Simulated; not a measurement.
# Metal on semiconductor: SiC/Hf, part 3 of 5

Is SiC/Hf a contact for electrons or for holes? The semiconductor is SiC zinc blende(111), undoped, with its far face capped by hydrogen, and the metal is Hf hcp(0001), in direct contact. After relaxation the nearest pair at the metal is Hf–Si at 2.87 Å, along the normal. The common net has a side of 3.097 Å, which strains the semiconductor by +0.0 % and the metal by -3.2 %, against typed lattice constants near PBE's. The first steps treat the bulk crystals alone.

PBE DFT, plane waves, PAW files (the session's first sound run).

So far. Step 4 (Relaxing the interfaces): The largest force component on a free atom ends at 0.0080 eV/Å. At one or more of this run's solves the program warned of density in the dipole ramp over its bound, where dipole, forces and levels can be off.

## (5) The contact's transmission, atomic planes in the barrier 6, gap between the electrodes 10.48 Å

This step: PBE DFT, plane waves, PAW files; ballistic transmission by layer matching between semi-infinite leads.

System of this step: SiC/Hf. The cell holds 39 atoms: 13 C, 13 Si, 12 Hf and 1 H. Cell: a = 3.097 Å, b = 3.097 Å, c = 91.521 Å, α = 90.0°, β = 90.0°, γ = 120.0°. Regions: left electrode, 20 atoms (10 C and 10 Si); barrier, 6 atoms (3 C and 3 Si); right electrode, 12 atoms (12 Hf). Vacuum lies along c.

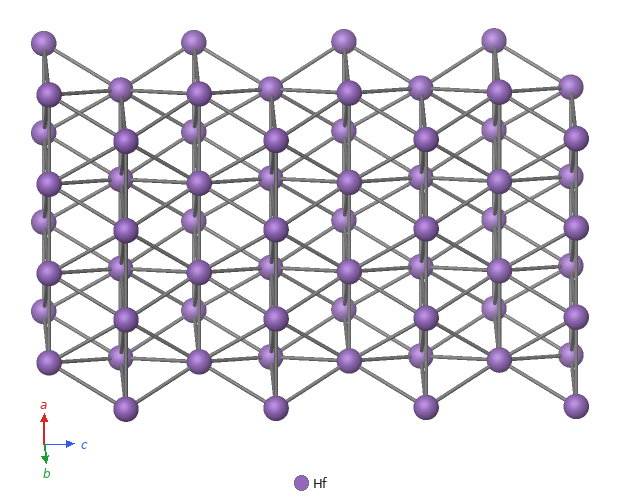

The cell of this step (carbon teal, silicon orange, hafnium purple, hydrogen red). Drawn is a stretch of 18 Å of the 64 Å that the atoms span along c, seen along the normal of the ac plane, with neighbouring cells across it.

The semiconductor is one lead and the metal the other. The lead's open channels mark its band edges against the Fermi level.

input.yaml

```yaml
crystal:
  lattice:
    - [3.097, 0.0, 0.0]
    - [-1.5485, 2.6820806755, 0.0]
    - [0.0, 0.0, 91.5213092299]
  atoms:
    - { symbol: C, position: [0.66666667, 0.33333333, 0.1649888985] }
    - { symbol: Si, position: [0.0, 0.0, 0.1718955888] }
    - { symbol: C, position: [0.0, 0.0, 0.1926182282] }
    - { symbol: Si, position: [0.33333333, 0.66666667, 0.1995249185] }
    - { symbol: C, position: [0.33333333, 0.66666667, 0.220247558] }
    - { symbol: Si, position: [0.66666667, 0.33333333, 0.2271542482] }
    - { symbol: C, position: [0.66666667, 0.33333333, 0.2478768877] }
    - { symbol: Si, position: [0.0, 0.0, 0.254783578] }
    - { symbol: C, position: [0.0, 0.0, 0.2755062175] }
    - { symbol: Si, position: [0.33333333, 0.66666667, 0.2824129077] }
    - { symbol: C, position: [0.33333333, 0.66666667, 0.3031355472] }
    - { symbol: Si, position: [0.66666667, 0.33333333, 0.3100422375] }
    - { symbol: C, position: [0.66666667, 0.33333333, 0.3307648769] }
    - { symbol: Si, position: [0.0, 0.0, 0.3376715672] }
    - { symbol: C, position: [0.0, 0.0, 0.3583942067] }
    - { symbol: Si, position: [0.33333333, 0.66666667, 0.3653008969] }
    - { symbol: C, position: [0.33333333, 0.66666667, 0.3860235364] }
    - { symbol: Si, position: [0.66666667, 0.33333333, 0.3929302267] }
    - { symbol: C, position: [0.66666667, 0.33333333, 0.4136489248] }
    - { symbol: Si, position: [0.0, 0.0, 0.4205551895] }
    - { symbol: C, position: [0.0, 0.0, 0.4412781591] }
    - { symbol: Si, position: [0.33333333, 0.66666667, 0.448183946] }
    - { symbol: C, position: [0.33333333, 0.66666667, 0.4689097039] }
    - { symbol: Si, position: [0.66666667, 0.33333333, 0.4758219071] }
    - { symbol: C, position: [0.66666667, 0.33333333, 0.4965627076] }
    - { symbol: Si, position: [0.0, 0.0, 0.5037125455] }
    - { symbol: Hf, position: [0.0, 0.0, 0.5350239481] }
    - { symbol: Hf, position: [0.66666667, 0.33333333, 0.5633027929] }
    - { symbol: Hf, position: [0.0, 0.0, 0.5914069468] }
    - { symbol: Hf, position: [0.66666667, 0.33333333, 0.6198095261] }
    - { symbol: Hf, position: [0.0, 0.0, 0.6482121054] }
    - { symbol: Hf, position: [0.66666667, 0.33333333, 0.6766146847] }
    - { symbol: Hf, position: [0.0, 0.0, 0.7050172639] }
    - { symbol: Hf, position: [0.66666667, 0.33333333, 0.7334198432] }
    - { symbol: Hf, position: [0.0, 0.0, 0.7618224225] }
    - { symbol: Hf, position: [0.66666667, 0.33333333, 0.7902250018] }
    - { symbol: Hf, position: [0.0, 0.0, 0.818627581] }
    - { symbol: Hf, position: [0.66666667, 0.33333333, 0.8470301603] }
    - { symbol: H, position: [0.66666667, 0.33333333, 0.1529698397] }
kpoints:
  mp_grid: { grid: [12, 12, 1] }
scf:
  occupations: { method: fermi_dirac, width: 0.1 }
  max_iter: 150
hamiltonian:
  xc: pbe
efield:
  axis: 3
  dipole_correction: true
output:
  transmission:
    kmesh: [18, 18]
    e_range: [-2.5, 2.5]
    de: 0.05
    leads: [[8, 10], [32, 34]]
  dos: { projected: true, e_range: [-6, 5], de: 0.05 }
  write_potential: true
  write_density: true
  volumetric_format: npy
  elf: true
```

Command:

```
$ dft run input.yaml --threads 4 --pin off --max-ram 12288MiB --backend cpu --events-out ev --progress --plain --runs-dir out
```

Numbers of over 12 decimals in the logs are rounded to 6 here.

The program printed:

```text
[...]
Crystal: 39 atoms, lattice volume = 760.213 Å³
Basis set: ecut = 420 eV, 14777 PW (Γ)
Bands: 251, of which v1, the nominal top of the filled ones, is band 209 counted from 1 (208 counted from 0)
Symmetry: 6 space group operations
[...]
k-points: 19 of 144 (time reversal used)
[...]
SCF iter   1: F=—  HF=-200203.712378 eV  |F-HF|=—  |Δ(HF+E_count)|=         —  Δρ=9.98e-3  dr2=1.49e2  ethr=1.77e-3  p=-0.074 e·Å  D=-1.76e-2 V/Å  ΔV_dip=1.61 eV  dr2_dipole=1.39e1  V_vac-E_F(+/−)=4.64/3.03 eV  ⟨swp⟩=7.5  Hψ=21987  notcnv=0  defer=111
[...]
SCF iter  36: F=-200203.114547 eV  HF=-200203.114547 eV  |F-HF|=1.16e-8  |Δ(HF+E_count)|=   1.91e-8  Δρ=5.70e-7  dr2=1.47e-8  ethr=2.40e-11  p=-0.041 e·Å  D=-9.85e-3 V/Å  ΔV_dip=0.90 eV  dr2_dipole=2.61e-11  V_vac-E_F(+/−)=4.43/3.53 eV  ⟨swp⟩=3.5  Hψ=8377  notcnv=0
SCF 1 converged in 36 iterations: F = -200203.114547 eV  dr2 = 1.47e-8
[...]
transmission: 217 of 2146 steps passed
transmission: 433 of 2146 steps passed
[...]
transmission: 2146 of 2146 steps passed
WARN: The output density's exchange-correlation potential varies sharply where the density is thin. Do not read a vacuum level from v_tot or v_xc, or from such a field of the output density. On a cell that repeats whose density bears no net charge and no dipole along the vacuum's axis use v_es (v_loc + v_h of the components); under efield.dipole_correction with no amplitude use v_es + v_field, which holds any externa [...]
SCF converged after 36 iterations
Free energy (F): -200203.114547 eV
[...]
Internal energy: -200202.679950 eV  (E = F + TS)
E sigma→0 (E₀):  -200202.897249 eV
Entropy (-TS):   -0.434597 eV (-11.144 meV/atom)
Fermi energy:    9.462974 eV
Dipole field:    D = -0.009855 V/Å  (p = -0.041402 e·Å, saw-weighted, corrected)
Work function:   Φ+ = 4.4282 eV   Φ− = 3.5264 eV
[...]
--- Band table (eV; the first three rows and the last of 19) ---
  k-point 0: bands = [... 205 lower, 9.8637, 10.0866, 10.2641, 10.3645, 10.7082, 10.7082, 10.7157, 10.7157, ... 38 higher]
  k-point 1: bands = [... 205 lower, 9.8689, 10.0626, 10.1300, 10.1352, 10.4384, 10.4639, 10.5346, 10.5781, ... 38 higher]
  k-point 2: bands = [... 205 lower, 9.5614, 9.6071, 9.6979, 9.7994, 9.8940, 9.9560, 10.1223, 10.2488, ... 38 higher]
  k-point 18: bands = [... 205 lower, 8.2112, 8.5399, 9.3542, 9.3761, 9.3841, 9.4134, 9.4239, 9.4352, ... 38 higher]
--- Transmission ---
  basis      : 73 plane waves across, 58 finite elements along
  points     : 37, standing for a mesh of 18 x 18
  energies   : 101 from -2.500000 to 2.500000 eV about the Fermi level, 0.050000 eV apart; the leads are filled to 0.000000 eV, and channels, transmission and decay are at 0.000000 eV
  crystal 0  : C1Si1, at the sites [8, 10], period 2.5287 Å, over 31.61 Å; its Hamiltonian steps by up to 2.5 meV
    offset         : up to 0.0000 Å between an atom of the period and one for which it stands
    channels       : 0.000000e0 a spin
    conductance    : none, the energies end too early or step too widely for 300 K: set another output.transmission.e_range or a lower de, or, where they end at an eighth of basis.ecutwfc, a higher one
    slowest decay  : 0.1801 /Å at (0.0000, 0.0000)
  crystal 1  : Hf2, at the sites [32, 34], period 5.1989 Å, over 25.99 Å; its Hamiltonian steps by up to 6.8 meV
[...]
channels       : 6.296296e-1 a spin
[...]
slowest decay  : 0.0570 /Å at (0.2222, 0.0000)
  junction   : crystal 0 to crystal 1, 31.54 to 61.32 Å
    transmission   : 0.000000e0 a spin
[...]
```

Run time: 9.1 min. Hardware: 4 threads of Arm Neoverse V2, shared host; peak memory 6 GiB.

In the SCF lines HF is the Harris–Foulkes energy and dr2 the Hartree energy of the density residual, in eV; the loop may stop once dr2 is under the threshold and the program's other checks hold. Hψ counts applications of the Hamiltonian.

Numbers from this step:

```
free energy                                         : -200203.1145 eV
Fermi energy                                        : 9.463 eV
level to which the leads are filled                 : 0 eV from the Fermi level
transmission at the Fermi level (a spin, zone mean) : 0
channels of the lower lead                          : 0
channels of the upper lead                          : 0.6296
potential step in the lower lead                    : 2.5 meV
potential step in the upper lead                    : 6.8 meV
work function, upper face                           : 4.428 eV
work function, lower face                           : 3.526 eV
dipole moment                                       : -0.04140 e·Å
dipole field                                        : -0.009855 V/Å
```

One spin. The transmission, zone mean by energy, zero at the Fermi level:

```tsv
energy (eV)	transmission, zone mean
-2.5000	0.329
-2.2500	0.201
-2.0000	0.0651
-1.7500	0.0215
-1.5000	0.0216
-1.2500	0.0207
-1.0000	0.0192
-0.7500	0
-0.5000	0
-0.2500	0
0.0000	0
0.2500	0
0.5000	0
0.7500	8.5e-4
1.0000	0.0480
1.2000	0.0597
1.2500	0.0504
1.5000	0.0187
1.7500	0.00159
2.0000	0.00854
2.2500	0.0168
2.5000	0.0213
```

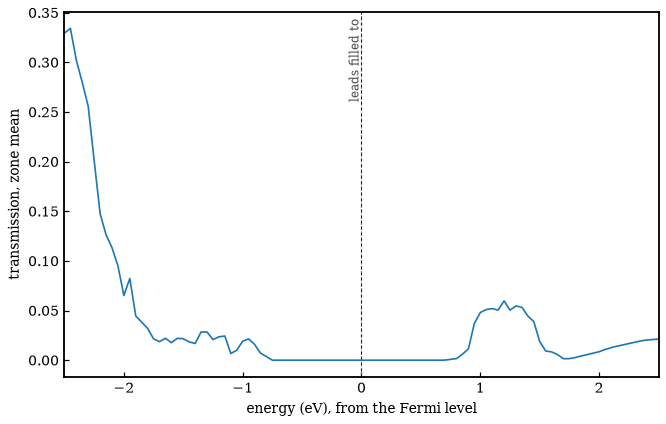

Transmission, zone mean against energy.

One spin. The open channels, zone mean by energy, zero at the Fermi level:

```tsv
energy (eV)	lower lead	upper lead
-2.5000	1.63	0.667
-2.2500	1.56	0.583
-2.0000	1.35	0.552
-1.7500	1.13	0.515
-1.5000	0.75	0.664
-1.2500	0.472	0.972
-1.0000	0.306	1.25
-0.7500	0.0648	1.34
-0.5000	0	0.528
-0.2500	0	0.414
0.0000	0	0.630
0.2500	0	1.24
0.5000	0	1.37
0.7500	0.00926	1.22
1.0000	0.0648	1.06
1.2500	0.120	0.735
1.5000	0.176	0.756
1.7500	0.231	0.793
2.0000	0.306	0.948
2.2500	0.361	1.15
2.5000	0.528	1.05
```

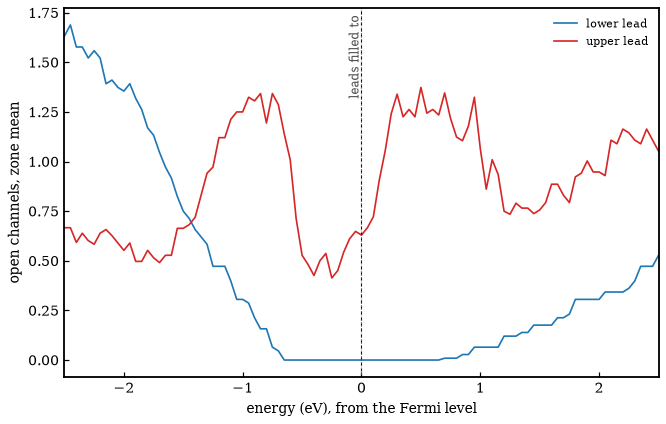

Open channels, zone mean against energy.

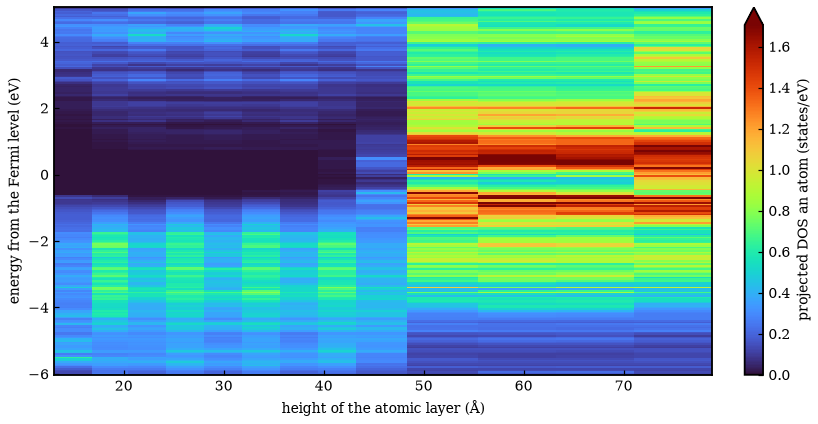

Projected DOS an atom over height of the atomic layer and energy from the Fermi level. Layers: H C Si C Si C Si C Si C Si C Si C Si C Si C Si C Si C Si C Si C Si Hf Hf Hf Hf Hf Hf Hf Hf Hf Hf Hf Hf; projections on atoms miss part of the total, and the computed bands can run out at the top of the range; a column is the mean of 3 neighbouring layers, the last of those left over.

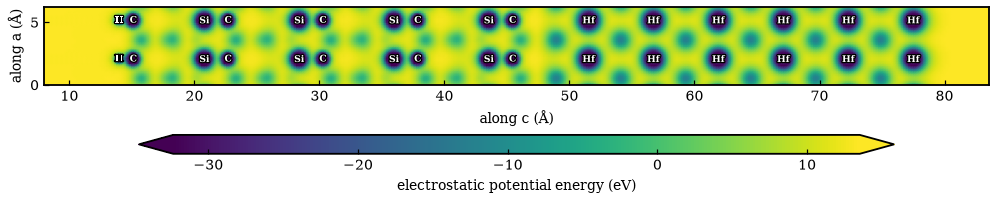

Electrostatic potential energy in the ca plane at fractional y = 0.333, with atoms of C and Si and Hf and H within 0.2 Å of it. With pseudopotentials it is smooth inside the atoms' cores, unlike the true potential. The far vacuum is left out of the map.

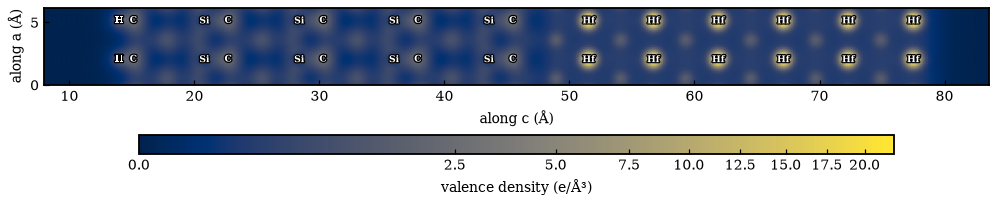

Valence density in the ca plane at fractional y = 0.333, with atoms of C and Si and Hf and H within 0.2 Å of it. It is the smooth field of the valence electrons, not physical close to the nuclei. The colour scale is stretched toward low values. The far vacuum is left out of the map.

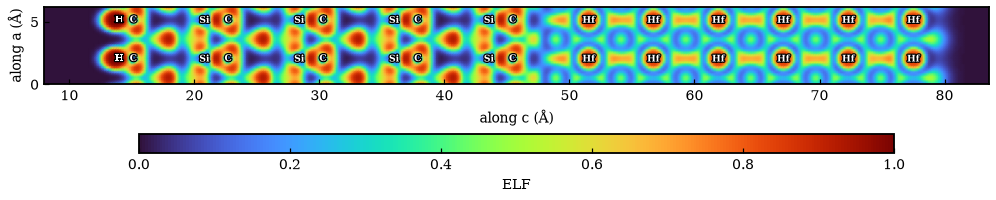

ELF in the ca plane at fractional y = 0.333, with atoms of C and Si and Hf and H within 0.2 Å of it. It is the smooth field of the valence electrons, not physical close to the nuclei. The far vacuum is left out of the map.

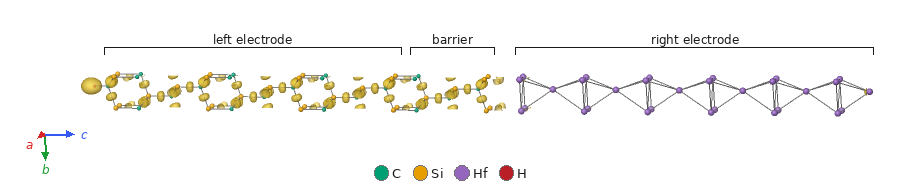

Surface of ELF = 0.85. Bonds to atoms that aren't drawn are left out. H lies hidden behind other atoms in this view.

The semiconductor's channels close between -0.70 and +0.70 eV. In the worse lead the potential repeats within 6.8 meV, which the program lets pass.

(Continued in part 4 of 5.)

[Logs are printed without paths, hosts, clocks, repeated set-up lines and the standing remarks that a program may print on its own settings, such as how far it seeks lower states.]

[Hosts, paths, dates, database ids (printed as entryN), source tags and the programs' standing remarks are cut or masked in the printed files.]
